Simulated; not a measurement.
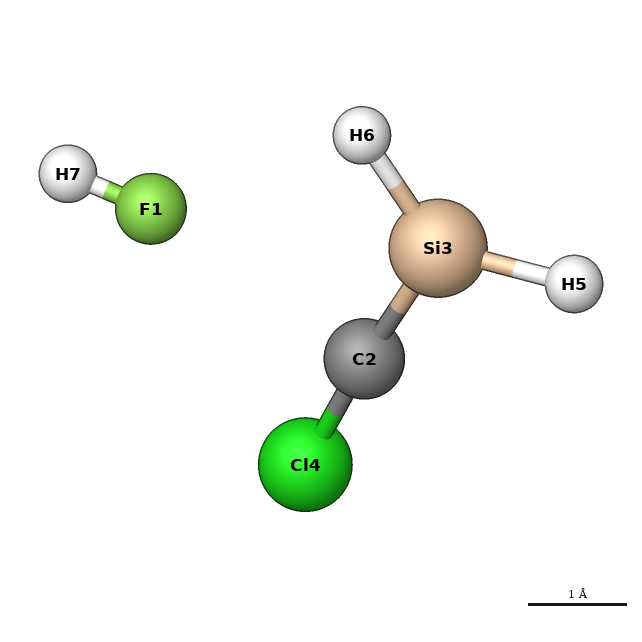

Numbered structure. The species has charge +1 and is a spin singlet. The geometry was computed by an optimisation with PBE0-D4/def2-TZVP. No frequency run is at hand to confirm it as a minimum.

Estimate the angles Si3–C2–Cl4, C2–Si3–H5, C2–Si3–H6, H5–Si3–H6.

```json
{"angle": "Si3–C2–Cl4", "degrees": "176.4"}
{"angle": "C2–Si3–H5", "degrees": "112.2"}
{"angle": "C2–Si3–H6", "degrees": "118.3"}
{"angle": "H5–Si3–H6", "degrees": "129.5"}
```

Timing: the PBE0-D4/def2-TZVP run behind this (7 atoms in its input) took 90 s on 2 threads of Arm Neoverse V1. The host was shared, and the program was a development build.
